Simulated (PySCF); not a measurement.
**NMR shielding calculation of C₅H₁₀O₂**

- system: C₅H₁₀O₂, SMILES CC(=O)OC(C)C
- method: GIAO wB97X-D/pcSseg-1 NMR shielding, non-relativistic, IEF-PCM chloroform (PySCF 2.14.0)

The geometry comes from this level: PBE0-D3(BJ)/def2-SVP. Figures and captions count atoms from 1; the log counts them from 0 in places.

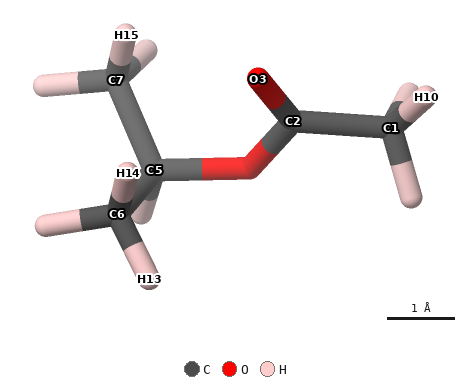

The input geometry (stick view, seen at a tilt; atoms are numbered from 1 in the order of the input).

### The input
```
{"job": {"xc": "wB97X-D", "basis": "pcSseg-1", "solvent": "chloroform", "kind": "nmr", "pop": false}, "charge": 0, "multiplicity": 1}
C      2.600706    -0.802468     0.301030
C      1.352162     0.030726     0.381218
O      1.048130     0.721822     1.319694
O      0.633145    -0.092263    -0.739356
C     -0.596645     0.641544    -0.905623
C     -1.652145     0.199534     0.091624
C     -0.357790     2.140663    -0.928913
H      3.271703    -0.381482    -0.463453
H      2.357808    -1.827750    -0.009935
H      3.105297    -0.802351     1.273711
H     -0.912003     0.323240    -1.911414
H     -2.623013     0.640833    -0.179984
H     -1.760327    -0.895212     0.076324
H     -1.391803     0.516705     1.109837
H     -0.064638     2.510430     0.062318
H     -1.279029     2.655222    -1.240506
H      0.432758     2.392800    -1.651226
```

The first line tells a small driver script what to run in PySCF; the rest is the geometry in Å.

Run on 1 CPU thread, shared host.

Run as:
```bash
OMP_NUM_THREADS=1 python <driver script> task.json out
```

### The program's output
```
coarse grid: 13808 points
cycle   1  E = -346.6447976269  dE =  1.050e+00  |g| = 9.435e-01  |ddm| = 3.390e+00
cycle   2  E = -346.5685399380  dE =  7.626e-02  |g| = 1.207e+00  |ddm| = 1.168e+00
cycle   3  E = -346.8097081041  dE = -2.412e-01  |g| = 1.179e-01  |ddm| = 6.813e-01
cycle   4  E = -346.8117270432  dE = -2.019e-03  |g| = 5.995e-02  |ddm| = 9.058e-02
cycle   5  E = -346.8123133508  dE = -5.863e-04  |g| = 1.265e-02  |ddm| = 3.659e-02
cycle   6  E = -346.8123471639  dE = -3.381e-05  |g| = 3.306e-03  |ddm| = 1.102e-02
cycle   7  E = -346.8123502718  dE = -3.108e-06  |g| = 6.780e-04  |ddm| = 3.852e-03
final grid: 132176 points
cycle   8  E = -346.8782582062  dE = -1.804e-04  |g| = 4.713e-03  |ddm| = 4.034e-02
cycle   9  E = -346.8782622264  dE = -4.020e-06  |g| = 3.491e-03  |ddm| = 8.087e-03
cycle  10  E = -346.8782647725  dE = -2.546e-06  |g| = 8.318e-04  |ddm| = 2.429e-03
cycle  11  E = -346.8782648581  dE = -8.555e-08  |g| = 6.019e-04  |ddm| = 1.019e-03
cycle  12  E = -346.8782649254  dE = -6.732e-08  |g| = 5.133e-05  |ddm| = 4.344e-04
cycle  13  E = -346.8782649262  dE = -8.307e-10  |g| = 2.397e-05  |ddm| = 1.008e-04
```

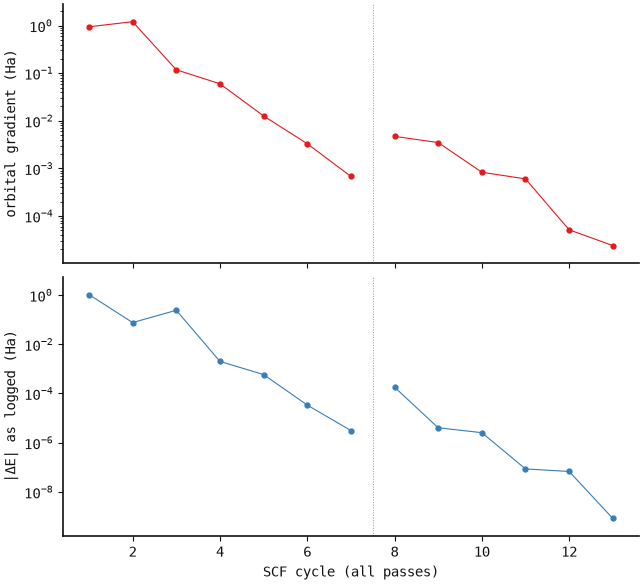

Convergence of the self-consistent field: orbital gradient and size of the energy change against the SCF cycle. The dotted line marks the change from a coarse to the final integration grid. The first 7 cycles use a coarse grid, the final grid takes over at cycle 8, and the field converges after 13 cycles in all.

```
converged SCF energy = -346.8782649262

GIAO shielding tensors (ppm)
atom      isotropic    diamagn.    paramagn.     s11        s22        s33       span
  0 C      159.957     248.221     -88.264    136.015    151.222    192.635     56.620
  1 C        6.048     251.752    -245.704    -91.911     40.415     69.639    161.550
  2 O     -103.388     407.005    -510.394   -388.125   -199.134    277.094    665.219
  3 O      107.821     406.446    -298.625    -46.354    153.802    216.016    262.370
  4 C      110.985     243.591    -132.606     76.342     97.970    158.644     82.303
  5 C      163.575     250.920     -87.345    144.178    162.277    184.270     40.092
  6 C      163.807     249.249     -85.442    144.357    162.583    184.481     40.124
  7 H       29.053      27.347       1.706     25.616     27.885     33.658      8.043
  8 H       29.203      29.018       0.186     25.392     28.473     33.744      8.351
  9 H       29.699      27.455       2.244     25.663     28.153     35.280      9.617
 10 H       27.360      31.602      -4.243     24.514     26.339     31.227      6.713
 11 H       30.362      30.254       0.108     26.235     27.985     36.866     10.632
 12 H       30.070      31.968      -1.898     26.224     27.897     36.089      9.865
 13 H       29.053      32.477      -3.425     24.547     29.630     32.981      8.434
 14 H       29.064      31.075      -2.011     24.577     29.647     32.967      8.390
 15 H       30.371      28.858       1.513     26.236     27.998     36.879     10.643
 16 H       30.098      29.762       0.336     26.223     27.936     36.135      9.912
```

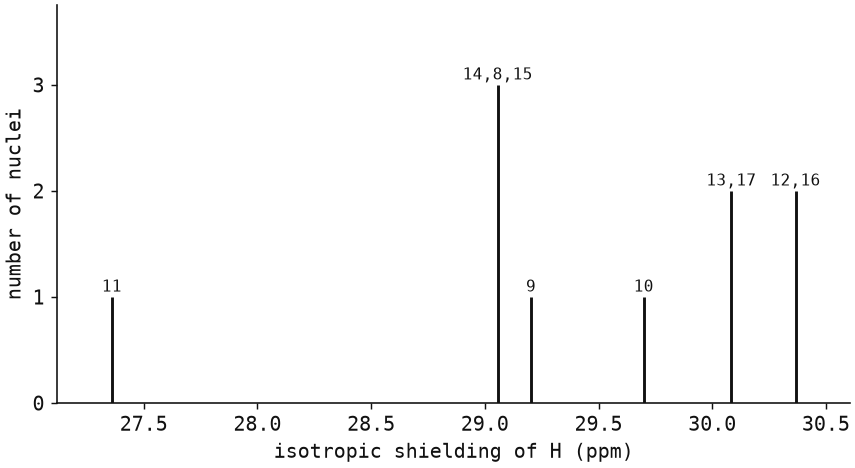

Isotropic shieldings of the hydrogen nuclei in this fixed geometry, labelled by atom number; shielding grows to the right, so chemical shift grows to the left. The least shielded is H11 (27.4 ppm), the most shielded H16 (30.4 ppm).

### Key numbers

```csv
quantity,value
outcome,converged
total energy,−346.878265 hartree
HOMO,−9.75 eV
LUMO,2.23 eV
dipole moment,2.32 D
"isotropic shielding, C",6.0 to 163.8 ppm
"isotropic shielding, O",−103.4 to 107.8 ppm
"isotropic shielding, H",27.4 to 30.4 ppm
wall time,23 s
peak memory,1.1 GiB
```

Hardware used: one thread of Arm Neoverse V2. The machine was shared with other jobs.
